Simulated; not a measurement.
# Single-point calculation, with input and output: Tl₃Ru

The run: single-point calculation of Tl₃Ru (Fm-3m, 4 atoms in the cell). Method and program: DFT PBE, scalar-relativistic, plane waves, PAW, no spin polarisation.

The structure was made by swapping elements on the sites of another compound; it need not be a known phase. It belongs to a series of runs on one base structure; here: BiF3 (D0_3) type (Fm-3m, No. 225).

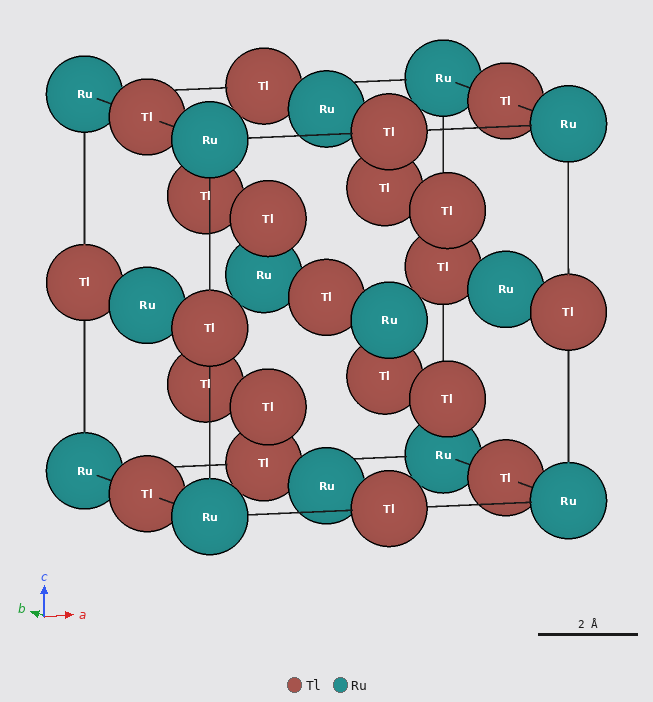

The structure (spheres-only view of the cell 4 times as large as that of the calculation, set on its symmetry axes, seen slightly off an axis).

### Results in brief

```tsv
quantity	value
outcome	converged
space group (tolerance 0.01 Å)	Fm-3m (225)
electrons treated	55
free energy	−40207.8247 eV
Fermi energy	9.790 eV
gap on the k-point mesh	none (metallic)
pressure	−5.93 GPa
largest force (length of the vector)	under 0.001 eV/Å
hardware	1 thread of Arm Neoverse V1, 24 GiB of memory available, shared host
wall time	2.1 s
peak memory	0.35 GiB
```

### Remarks

Spin–orbit coupling is left out, which matters for Tl. The cell is under a tension of 5.9 GPa at this level, so it is not at its equilibrium volume.

### Input file
```yaml
crystal:
  lattice:
    - [0.0, 3.8542497468, 3.8542497468]
    - [3.8542497468, 0.0, 3.8542497468]
    - [3.8542497468, 3.8542497468, 0.0]
  atoms:
    - { symbol: Tl, position: [0.5, 0.5, 0.5] }
    - { symbol: Tl, position: [0.25, 0.25, 0.25] }
    - { symbol: Tl, position: [0.75, 0.75, 0.75] }
    - { symbol: Ru, position: [0.0, 0.0, 0.0] }
basis:
  ecutwfc: 420
kpoints:
  mp_grid: { grid: [4, 4, 4] }
hamiltonian:
  xc: pbe
scf:
  occupations: { method: gaussian, width: 0.1 }
  lower_state_search: "off"
output:
  forces: true
  stress: true
  eigenvalues: true
```

Launched with:
```bash
dft run input.yaml --threads 1 --pin off --max-ram 2560MiB --backend cpu --events-out ev --progress --plain --runs-dir out
```

### Output
```
Engine: dft, aarch64-unknown-linux-gnu
Pseudopotentials: kind: paw
Pseudopotential: Tl, paw, valence charge 13, recommended cutoff 420 eV (normal), Tl.paw
Pseudopotential: Ru, paw, valence charge 16, recommended cutoff 420 eV (normal), Ru.paw
Functional definition: PBE
  parameter kappa = 0.804
  parameter beta = 0.06672455060314922
  exchange = pbe_x(kappa = kappa, mu = beta*pi^2/3)
  correlation = pbe_c(beta = beta)
Crystal: 4 atoms, lattice volume = 114.512 Å³
Basis set: ecut = 420 eV, 2229 PW (Γ), exchange–correlation on 80×80×80 points (8 copies of the dense FFT grid, shifted against one another)
Bands: 33, of which v1, the nominal top of the filled ones, is band 28 counted from 1 (27 counted from 0)
Symmetry: 48 space group operations
Space group: Fm-3m (ITA 225), of the structure as read, at distance tolerance 4.9e-5 Å
k-points: 8 of 64
Non-local potential: Tl, projectors of the file, l = 0: 2, l = 1: 2, l = 2: 2, l = 3: 1
Non-local potential: Ru, projectors of the file, l = 0: 3, l = 1: 2, l = 2: 2, l = 3: 1
PAW form: soft (Blöchl's): semilocal exchange-correlation on the pseudo side does not see the compensation charge
PAW one-centre angular grid: Tl, 590 points (default); XC on 64 Gauss nodes
PAW one-centre angular grid: Ru, 590 points (default); XC on 64 Gauss nodes
Initial density: superposition of atomic densities (neutral atoms: chi_scale 0, normalization atom), corrected by the library's trained network
Initial wavefunctions: pseudopotential atomic-orbital guess
Functional: x = pbe(κ = 0.804, μ = 0.2195149727645171), c = pbe(β = 0.06672455060314922)
SCF iter   1: F=—  HF=-40207.825658 eV  |F-HF|=—  |Δ(HF+E_count)|=         —  Δρ=4.09e-3  dr2=3.21e-2  ethr=1.77e-3  ⟨swp⟩=5.6  Hψ=963  notcnv=0
preconditioner: auto → Resta (q_TF=auto, 2.414 Å⁻¹)  ε∞=6.3  [insulator: Δε(μ)=0.153 eV  Ē_g=10.323 eV  σ=0.100 eV  W_gap=0.69  n_scr=26 (ndim 8)  ℏωp=23.8 eV  f_vac=0.000  D(μ)=6.19/eV (n_scr^D=58)  ε∞_Penn≈6.3]
SCF iter   2: F=—  HF=-40207.825071 eV  |F-HF|=—  |Δ(HF+E_count)|=   5.87e-4  Δρ=1.75e-3  dr2=5.56e-3  ethr=5.85e-5  ⟨swp⟩=1.4  Hψ=333  notcnv=0
SCF iter   3: F=—  HF=-40207.824682 eV  |F-HF|=—  |Δ(HF+E_count)|=   3.89e-4  Δρ=3.08e-4  dr2=1.33e-4  ethr=1.01e-5  ⟨swp⟩=2.0  Hψ=319  notcnv=0
SCF iter   4: F=—  HF=-40207.824682 eV  |F-HF|=—  |Δ(HF+E_count)|=   2.07e-7  Δρ=5.32e-5  dr2=1.54e-6  ethr=2.42e-7  ⟨swp⟩=2.2  Hψ=453  notcnv=0
SCF iter   5: F=—  HF=-40207.824673 eV  |F-HF|=—  |Δ(HF+E_count)|=   9.24e-6  Δρ=1.82e-5  dr2=2.81e-7  ethr=2.81e-9  ⟨swp⟩=2.0  Hψ=476  notcnv=0
SCF iter   6: F=-40207.824673 eV  HF=-40207.824673 eV  |F-HF|=9.43e-9  |Δ(HF+E_count)|=   1.29e-7  Δρ=3.10e-6  dr2=1.51e-8  ethr=1.82e-10  ⟨swp⟩=6.5  Hψ=1140  notcnv=0
SCF 1 converged in 6 iterations: F = -40207.824673 eV  dr2 = 1.51e-8
  greatest PAW one-centre occupation: 0.999 electrons in one spin orbital (limit 2), on the Ru atom at site 3 (counted from 0), in its partial waves of l = 0
```

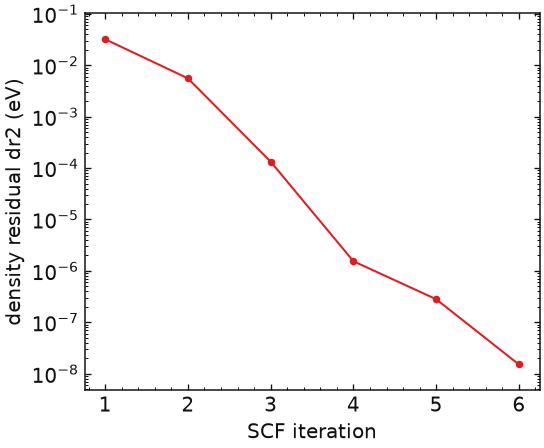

Convergence of the self-consistent field: density residual dr2 against the SCF iteration. The residual falls at every step.

```
SCF converged after 6 iterations
Free energy (F): -40207.824673 eV
Harris-Foulkes:  -40207.824673 eV  (|F-HF|=9.43e-9)
Internal energy: -40207.792225 eV  (E = F + TS)
E sigma→0 (E₀):  -40207.808449 eV
Entropy (-TS):   -0.032448 eV (-8.112 meV/atom)
Fermi energy:    9.790298 eV
--- Per-component energies (eV) ---
  E_band       = -231.395096
  E_kinetic    = 1512.164989
  E_local      = -4703.973079  (includes V_loc(G=0)·N_el)
  E_nonlocal   = 1300.477765
  E_hartree    = 1681.191348
  E_xc         = -876.609630
  E_vxc        = -657.279396  (∫ρ·V_xc dr)
  E_paw        = -33956.684371  (= ΣΔE_a)
  E_vpaw       = -1045.165110  (= ΣTr[D̂ρ^β])
  E_aug_tail   = -0.000077  (compensation charges beyond the density's cutoff)
  E_ewald      = -5164.359170
  E_smearing   = -0.032448  (= −TS)
  E_closure    = -0.000000  (closes the sum)
  Σ components = -40207.824673   (vs F -40207.824673, Δ=0.00e0)
--- Forces (eV/Å), atoms counted from 1 ---
  atom   1  Tl     0.00000000     0.00000000     0.00000000
  atom   2  Tl    -0.00000000     0.00000000     0.00000000
  atom   3  Tl    -0.00000000    -0.00000000     0.00000000
  atom   4  Ru    -0.00000000     0.00000000     0.00000000
  max |Σ_I F_I| component: 2.78e-17 eV/Å
--- Stress (GPa, compression-positive) ---
       -5.926884       0.000000       0.000000
       -0.000000      -5.926884       0.000000
        0.000000       0.000000      -5.926884
  P = ⅓ Tr σ = -5.9269 GPa (-59.269 kbar)
--- Band table (eV; the first three rows and the last of 8) ---
  k-point 0: bands = ["-61.4813", "-31.5184", "-31.5184", "-31.5184", "-1.6927", "-1.6927", "-1.6372", "-1.6372", "-1.6372", "-1.4589", "-1.4589", "-1.4589", "-1.2351", "-1.2351", "-1.1692", "-1.1692", "-1.1427", "-1.1427", "-1.1427", "0.8148", "6.0181", "7.3338", "8.4968", "8.4968", "8.4968", "9.4186", "9.4186", "11.3018", "11.3018", "11.3018", "12.6066", "12.6066", "12.6066"]
  k-point 1: bands = ["-61.4813", "-31.5185", "-31.5184", "-31.5184", "-1.6784", "-1.6784", "-1.6760", "-1.6307", "-1.6307", "-1.4164", "-1.4164", "-1.3692", "-1.2618", "-1.2618", "-1.2274", "-1.2206", "-1.2206", "-1.1192", "-1.1192", "1.3247", "4.9839", "6.5204", "8.4885", "8.4885", "9.2408", "9.2408", "9.4761", "10.1048", "11.3545", "11.3545", "11.9068", "11.9068", "12.3259"]
  k-point 2: bands = ["-61.4813", "-31.5185", "-31.5184", "-31.5184", "-1.7098", "-1.7098", "-1.6625", "-1.5411", "-1.5411", "-1.3780", "-1.3780", "-1.3730", "-1.3396", "-1.3396", "-1.2766", "-1.2398", "-1.2398", "-1.1103", "-1.1103", "2.5118", "3.2473", "6.2060", "8.3511", "8.3511", "8.9597", "9.3672", "9.3672", "10.6528", "11.1246", "11.1246", "11.5164", "11.5164", "13.9117"]
  k-point 7: bands = ["-61.4813", "-31.5185", "-31.5185", "-31.5184", "-1.7136", "-1.6999", "-1.6999", "-1.5760", "-1.5321", "-1.4146", "-1.4146", "-1.3746", "-1.3211", "-1.2863", "-1.2650", "-1.2650", "-1.1660", "-1.1660", "-1.0602", "3.6648", "3.8401", "3.8401", "6.9910", "9.1324", "9.1324", "9.3258", "9.4400", "9.6329", "11.2897", "11.3288", "11.3288", "13.0262", "15.6235"]
```

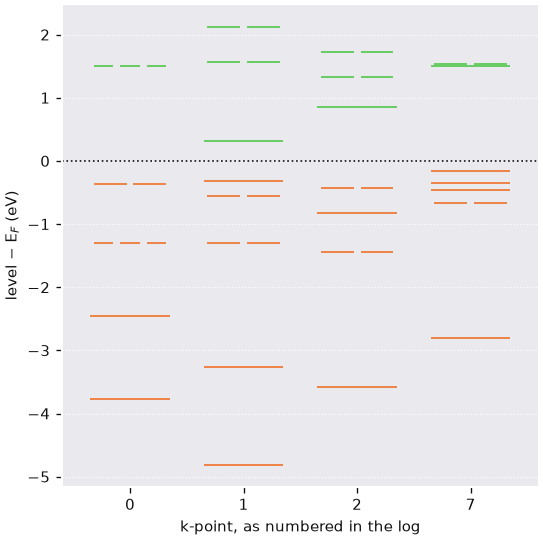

Kohn–Sham levels near the Fermi level (dotted) at the few k-points that the log prints; levels within 0.02 eV of each other stand side by side. The system is metallic on the full mesh.
